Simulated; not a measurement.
# Mo/MgO/TiC: current against voltage, part 5 of 5

Wanted: I(V) for Mo/MgO/TiC. The lower electrode is Mo bcc(001), the upper one TiC rock salt(001); the barrier is MgO rock salt(001) (non-polar). In the first transport cell, after relaxation, the nearest pair of electrode and barrier is Mo–O at 2.23 Å, along the normal, at the lower face and C–Mg at 2.26 Å, along the normal, at the upper one. All share a net of side 3.005 Å, which strains the lower electrode by -4.6 %, the upper one by -1.8 % and the barrier by +0.0 %, against typed lattice constants near PBE's. The first steps treat the bulk electrodes alone.

PBE DFT, plane waves, PAW files (the session's first sound run).

So far, transmission at the Fermi level (a spin, zone mean): step 6 (transmission over a wide range of energy) 6.5e-4.

### 7. The same cell, other settings

This step: PBE DFT, plane waves, PAW files; current against voltage, self-consistent between two reservoirs; changed: basis.ecutwfc = "500 eV".

System of this step: Mo/MgO/TiC. The cell holds 41 atoms: 13 Mo, 2 O, 2 Mg, 12 C and 12 Ti. Its edges and angles: a = 3.005 Å, b = 3.005 Å, c = 64.393 Å, α = 90.0°, β = 90.0°, γ = 90.0°. Regions: left electrode, 13 atoms (13 Mo); barrier, 4 atoms (2 O and 2 Mg); right electrode, 24 atoms (12 C and 12 Ti). Vacuum lies along c.

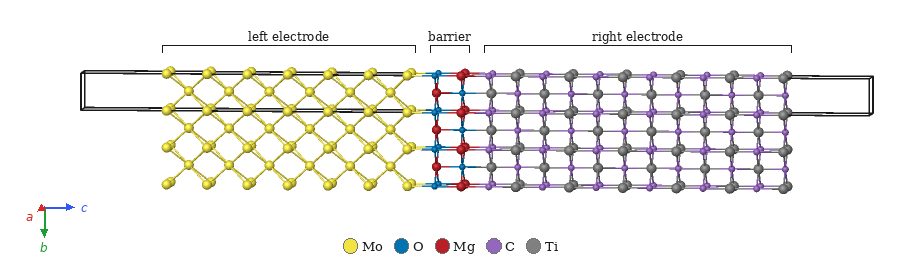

The cell of this step (molybdenum yellow, oxygen blue, magnesium red, carbon purple, titanium grey). 1×3×1 cells are drawn. Some periodic images of atoms are drawn too.

It is meant to test whether the cutoff is converged. Where the input is shown as a difference, that is against the step before, not the twin.

input.yaml reads:

```yaml
crystal:
  lattice:
    - [3.005, 0.0, 0.0]
    - [0.0, 3.005, 0.0]
    - [0.0, 0.0, 64.3931810312]
  atoms:
    - { symbol: Mo, position: [0.0, 0.0, 0.1087071626] }
    - { symbol: Mo, position: [0.5, 0.5, 0.1343043576] }
    - { symbol: Mo, position: [0.0, 0.0, 0.1599015526] }
    - { symbol: Mo, position: [0.5, 0.5, 0.1854987476] }
    - { symbol: Mo, position: [0.0, 0.0, 0.2110959426] }
    - { symbol: Mo, position: [0.5, 0.5, 0.2366931376] }
    - { symbol: Mo, position: [0.0, 0.0, 0.2622903326] }
    - { symbol: Mo, position: [0.5, 0.5, 0.2878875276] }
    - { symbol: Mo, position: [0.0, 0.0, 0.3134847226] }
    - { symbol: Mo, position: [0.5, 0.5, 0.3390819176] }
    - { symbol: Mo, position: [0.0, 0.0, 0.3646791127] }
    - { symbol: Mo, position: [0.5, 0.5, 0.3902763077] }
    - { symbol: Mo, position: [0.0, 0.0, 0.4140905857] }
    - { symbol: O, position: [0.0, 0.0, 0.4487683944] }
    - { symbol: Mg, position: [0.5, 0.5, 0.4486831345] }
    - { symbol: O, position: [0.5, 0.5, 0.4813775553] }
    - { symbol: Mg, position: [0.0, 0.0, 0.4823923746] }
    - { symbol: C, position: [0.0, 0.0, 0.5174762329] }
    - { symbol: Ti, position: [0.5, 0.5, 0.5182862774] }
    - { symbol: C, position: [0.5, 0.5, 0.5516914257] }
    - { symbol: Ti, position: [0.0, 0.0, 0.5516914257] }
    - { symbol: C, position: [0.0, 0.0, 0.5856515668] }
    - { symbol: Ti, position: [0.5, 0.5, 0.5856515668] }
    - { symbol: C, position: [0.5, 0.5, 0.619611708] }
    - { symbol: Ti, position: [0.0, 0.0, 0.619611708] }
    - { symbol: C, position: [0.0, 0.0, 0.6535718492] }
    - { symbol: Ti, position: [0.5, 0.5, 0.6535718492] }
    - { symbol: C, position: [0.5, 0.5, 0.6875319904] }
    - { symbol: Ti, position: [0.0, 0.0, 0.6875319904] }
    - { symbol: C, position: [0.0, 0.0, 0.7214921315] }
    - { symbol: Ti, position: [0.5, 0.5, 0.7214921315] }
    - { symbol: C, position: [0.5, 0.5, 0.7554522727] }
    - { symbol: Ti, position: [0.0, 0.0, 0.7554522727] }
    - { symbol: C, position: [0.0, 0.0, 0.7894124139] }
    - { symbol: Ti, position: [0.5, 0.5, 0.7894124139] }
    - { symbol: C, position: [0.5, 0.5, 0.8233725551] }
    - { symbol: Ti, position: [0.0, 0.0, 0.8233725551] }
    - { symbol: C, position: [0.0, 0.0, 0.8573326962] }
    - { symbol: Ti, position: [0.5, 0.5, 0.8573326962] }
    - { symbol: C, position: [0.5, 0.5, 0.8912928374] }
    - { symbol: Ti, position: [0.0, 0.0, 0.8912928374] }
kpoints:
  mp_grid: { grid: [10, 10, 1] }
scf:
  occupations: { method: fermi_dirac, width: 0.1 }
  max_iter: 150
hamiltonian:
  xc: pbe
output:
  current_voltage:
    bias: [0.15, 1.0, 1.6, -0.15, -1.0, -1.6]
    kmesh: [20, 20]
    leads: [[5, 6], [29, 31]]
    electrode_ends: [12, 17]
  write_potential: true
  write_density: true
  volumetric_format: npy
basis:
  ecutwfc: "500 eV"
```

Launch:

```
$ dft run input.yaml --threads 8 --pin off --max-ram 20480MiB --backend cpu --events-out ev --progress --plain --runs-dir out
```

Numbers of over 12 decimals in the logs are rounded to 6 here.

Log:

```text
Engine: dft, aarch64-unknown-linux-gnu
Pseudopotentials: kind: paw
Pseudopotential: Mo, paw, valence charge 14, recommended cutoff 420 eV (normal), Mo.paw
Pseudopotential: O, paw, valence charge 6, recommended cutoff 420 eV (normal), O.paw
Pseudopotential: Mg, paw, valence charge 10, recommended cutoff 420 eV (normal), Mg.paw
Pseudopotential: C, paw, valence charge 4, recommended cutoff 420 eV (normal), C.paw
Pseudopotential: Ti, paw, valence charge 12, recommended cutoff 420 eV (normal), Ti.paw
Functional definition: PBE
  parameter kappa = 0.804
  parameter beta = 0.066725
  exchange = pbe_x(kappa = kappa, mu = beta*pi^2/3)
  correlation = pbe_c(beta = beta)
Crystal: 41 atoms, lattice volume = 581.472 Å³
Basis set: ecut = 500 eV, 14947 PW (Γ)
Bands: 244, of which v1, the nominal top of the filled ones, is band 203 counted from 1 (202 counted from 0)
Symmetry: 8 space group operations
Space group: P4mm (ITA 99), of the structure as read, at distance tolerance 8.3e-5 Å
k-points: 21 of 100
Non-local potential: Mo, projectors of the file, l = 0: 3, l = 1: 2, l = 2: 2, l = 3: 1
Non-local potential: O, projectors of the file, l = 0: 2, l = 1: 2, l = 2: 1
Non-local potential: Mg, projectors of the file, l = 0: 3, l = 1: 2, l = 2: 1
Non-local potential: C, projectors of the file, l = 0: 2, l = 1: 2, l = 2: 1
Non-local potential: Ti, projectors of the file, l = 0: 3, l = 1: 2, l = 2: 3, l = 3: 1
PAW form: soft (Blöchl's): semilocal exchange-correlation on the pseudo side does not see the compensation charge
PAW one-centre angular grid: Mo, 590 points (default); XC on 64 Gauss nodes
PAW one-centre angular grid: O, 110 points (default); XC on 64 Gauss nodes
PAW one-centre angular grid: Mg, 110 points (default); XC on 64 Gauss nodes
PAW one-centre angular grid: C, 110 points (default); XC on 64 Gauss nodes
PAW one-centre angular grid: Ti, 590 points (default); XC on 64 Gauss nodes
Initial density: superposition of atomic densities (neutral atoms: chi_scale 0, normalization atom), corrected by the library's trained network
Initial wavefunctions: pseudopotential atomic-orbital guess
Functional: x = pbe(κ = 0.804, μ = 0.219515), c = pbe(β = 0.066725)
SCF iter   1: F=—  HF=-102437.918042 eV  |F-HF|=—  |Δ(HF+E_count)|=         —  Δρ=1.15e-2  dr2=1.14e2  ethr=1.77e-3  ⟨swp⟩=7.5  Hψ=23321  notcnv=0
preconditioner: auto → LDOS  [metal: Δε(μ)=0.016 eV  Ē_g=5.994 eV  σ=0.100 eV  W_gap=0.04  n_scr=176 (ndim 8)  ℏωp=21.2 eV  f_vac=0.171  D(μ)=13.36/eV (n_scr^D=40)  β→1.0]
SCF iter   2: F=—  HF=-102437.569717 eV  |F-HF|=—  |Δ(HF+E_count)|=   3.48e-1  Δρ=4.62e-3  dr2=1.85e0  ethr=1.77e-3  ⟨swp⟩=2.6  Hψ=6492  notcnv=0  defer=5
[...]
SCF iter  10: F=-102437.541644 eV  HF=-102437.541644 eV  |F-HF|=4.58e-8  |Δ(HF+E_count)|=   1.94e-8  Δρ=2.61e-6  dr2=6.73e-8  ethr=2.46e-11  ⟨swp⟩=9.0  Hψ=15052  notcnv=0
SCF 1 converged in 10 iterations: F = -102437.541644 eV  dr2 = 6.73e-8
[...]
bias +0 V, iteration  1: dr2 9.19e-2 eV, mean Fermi level 13.5593 eV
bias +0 V, iteration  2: dr2 2.52e-3 eV, mean Fermi level 13.5640 eV
bias +0 V, iteration  3: dr2 1.00e-3 eV, mean Fermi level 13.5621 eV
bias +0 V, iteration  4: dr2 3.52e-5 eV, mean Fermi level 13.5628 eV
bias +0 V, iteration  5: dr2 3.04e-6 eV, mean Fermi level 13.5628 eV
bias +0 V, iteration  6: dr2 5.55e-7 eV, mean Fermi level 13.5629 eV
bias +0 V, iteration  7: dr2 6.59e-8 eV, mean Fermi level 13.5629 eV
bias +0.15 V, iteration  1: dr2 1.32e1 eV, mean Fermi level 13.5254 eV
[...]
bias -1.6 V, iteration  7: dr2 2.82e-6 eV, mean Fermi level 13.5330 eV
bias -1.6 V, iteration  8: dr2 7.44e-7 eV, mean Fermi level 13.5330 eV
bias -1.6 V, iteration  9: dr2 1.02e-7 eV, mean Fermi level 13.5330 eV
bias -1.6 V, iteration 10: dr2 1.91e-8 eV, mean Fermi level 13.5329 eV
transmission: 278 of 2640 steps passed
transmission: 542 of 2640 steps passed
[...]
transmission: 272 of 2706 steps passed
WARN: the run was ended behind the SCF: a stop after 323 completed steps of the transmission. The result of record stands; what else was asked for is given out only as far as it was finished by then, or is formed of that. The run will not end as completed
SCF converged after 10 iterations
Free energy (F): -102437.541644 eV
Harris-Foulkes:  -102437.541644 eV  (|F-HF|=4.58e-8)
Internal energy: -102437.045797 eV  (E = F + TS)
E sigma→0 (E₀):  -102437.293721 eV
Entropy (-TS):   -0.495847 eV (-12.094 meV/atom)
Fermi energy:    13.559515 eV
--- Per-component energies (eV) ---
  E_band       = -4119.445977
  E_kinetic    = 10632.651205
  E_local      = -630187.242434  (includes V_loc(G=0)·N_el)
  E_nonlocal   = 2536.174275
  E_hartree    = 311238.980189
  E_xc         = -4374.933882
  E_vxc        = -5469.582961  (∫ρ·V_xc dr)
  E_paw        = -56266.337019  (= ΣΔE_a)
  E_vpaw       = -4109.480827  (= ΣTr[D̂ρ^β])
  E_aug_tail   = 0.003457  (compensation charges beyond the density's cutoff)
  E_ewald      = 263983.658413
  E_smearing   = -0.495847  (= −TS)
  E_closure    = 0.000000  (closes the sum)
  Σ components = -102437.541644   (vs F -102437.541644, Δ=0.00e0)
--- Band table (eV; the first three rows and the last of 21) ---
  k-point 0: bands = [... 199 lower, 13.5773, 13.5775, 13.5990, 13.6487, 13.6487, 13.6524, 13.6651, 13.6651, ... 37 higher]
  k-point 1: bands = [... 199 lower, 13.4729, 13.5222, 13.5696, 13.7132, 13.7282, 13.7322, 13.8204, 13.8759, ... 37 higher]
  k-point 2: bands = [... 199 lower, 12.9945, 13.0300, 13.5504, 13.6136, 13.6799, 13.7298, 13.8212, 13.9602, ... 37 higher]
  k-point 20: bands = [... 199 lower, 13.7225, 13.7225, 14.2059, 14.2059, 14.3176, 14.3176, 14.7543, 14.7543, ... 37 higher]
Error: SIGTERM received: cancelled by the caller after 323 completed steps of the transmission, in an analysis behind the self-consistent cycle: that cycle's result was reported, and what else the deck asks for behind it is given out only as far as it was finished by then, or is formed of that: a resume of the run directory makes the rest
```

Run time: 47 min. Hardware: 8 threads of Arm Neoverse V2, shared host; peak memory 14 GiB.

The run was cut off at the time limit after its SCF loop had closed; no result of it is taken.

The program's message: “Error: SIGTERM received: cancelled by the caller after 323 completed steps of the transmission, in an analysis behind the self-consistent cycle: that cycle's result was reported, and what else the dec …”

### 8. Outcome

| Property | Result |
| --- | --- |
| conductance at zero bias | 5.9e11 S/m² |
| current density at -1.6 V | -5.9e12 A/m² |
| current density at -1 V | -1.6e12 A/m² |
| current density at -0.15 V | -9.2e10 A/m² |
| current density at +0.15 V | 7.7e10 A/m² |
| current density at +1 V | 1.1e12 A/m² |
| current density at +1.6 V | 2.9e12 A/m² |

In words: At 1.6 V the junction carries 2.9e12 A/m². Against the linear law (zero-bias conductance times bias) the currents are 6.3 (-1.6 V), 2.8 (-1 V), 1.0 (-0.15 V), 0.87 (+0.15 V), 1.8 (+1 V) and 3.1 (+1.6 V) times as large. At the Fermi level the layers of the barrier in the wide-window run (2 planes) hold from 0.013 to 0.073 states an eV and atom. The forward current is 0.84 times the reverse one at ±0.15 V, 0.65 times the reverse one at ±1 V and 0.49 times the reverse one at ±1.6 V. On every other mesh point the current differs by up to 25 %, and the leads' misfit reaches 33 meV; ratios near 1 within such errors aren't resolved. Between 99 and 99 % of the bias drops across the junction. No spin-orbit coupling, phonons, disorder or image charges enter; the interfaces are ordered, one cell wide and lattice-matched by strain. Semilocal gaps are too small, which can bring a band edge of the barrier nearer to the Fermi level than it is.

[Logs are printed without paths, hosts, clocks, repeated set-up lines and the standing remarks that a program may print on its own settings, such as how far it seeks lower states.]

[Hosts, paths, dates, database ids (printed as entryN), source tags and the programs' standing remarks are cut or masked in the printed files.]
